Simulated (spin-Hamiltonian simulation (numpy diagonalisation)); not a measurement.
# Tetrahedral Co²⁺: what one parameter does to the EPR spectrum

Both are simulated powder spectra of high-spin Co²⁺ in a tetrahedral site at 9.6 GHz, from spin Hamiltonians that differ in one respect. E went from 0 to −4230 MHz.

For spectrum 1: spin S = 3/2; g = 2.2114; D = −28200 MHz; A(⁵⁹Co) = 73.2 MHz.

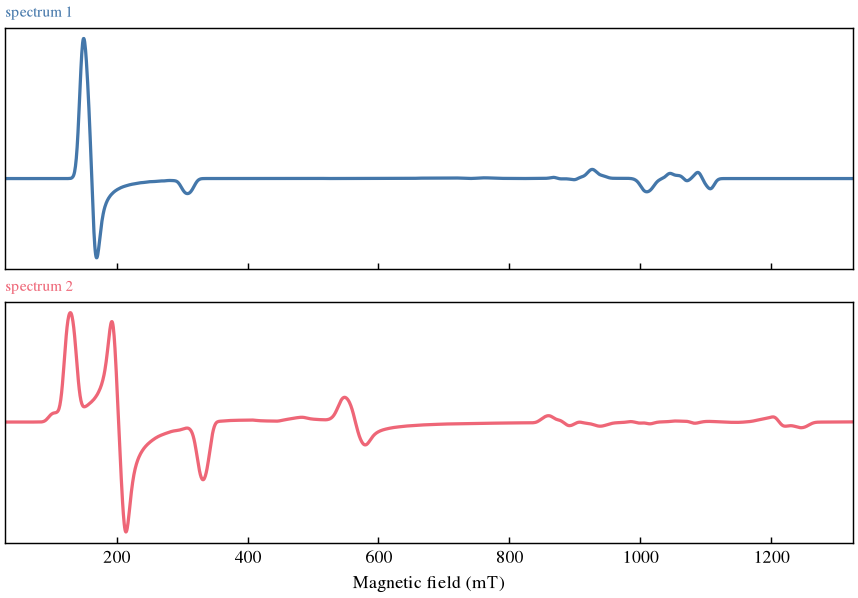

E measures how far the centre departs from axial symmetry, so it parts the signals for fields along x and y.
